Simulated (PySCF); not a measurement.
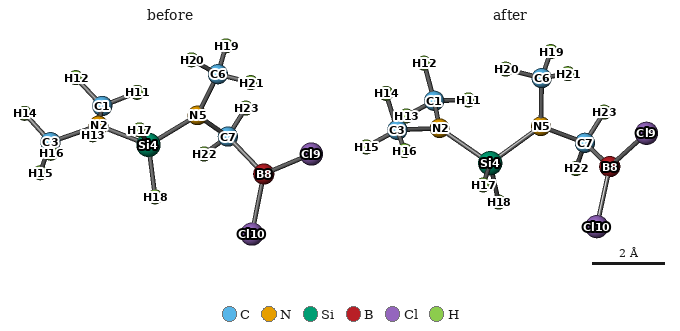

The structure of C$_{4}$H$_{13}$BCl$_{2}$N$_{2}$Si before (left) and after (right) a relaxation, at one scale.

A ball-and-stick model, seen face on.

The start comes from GFN2-xTB. Its atoms were then displaced at random by about 0.01 Å.

Computed with PBE0-D3(BJ)/def2-SVP geometry optimisation, gas phase (PySCF). 

What changed between the two?

The atom that moves furthest after the best rigid fit is H17 (1.71 Å). By element the largest moves are H 1.71 Å, Cl 1.12 Å, Si 0.89 Å, B 0.66 Å, C 0.61 Å, N 0.44 Å. Near-neighbour distances that change, for instance: B8–Cl10 1.704 → 1.762 Å, Si4–N5 1.698 → 1.752 Å, C7–B8 1.606 → 1.561 Å, C1–H11 1.061 → 1.101 Å. Bond angles that change, for instance: N5–C7–B8 107.7° → 98.1°, N5–Si4–H18 111.0° → 103.3°, N5–Si4–H17 109.3° → 115.6°. Among other motions, groups turn about Si4–N5 by about 55°, N2–Si4 by about 40°. The energy falls by 0.538 eV in 18 geometry steps. The run took 11 min on 1 thread of Arm Neoverse V2, on a shared host.
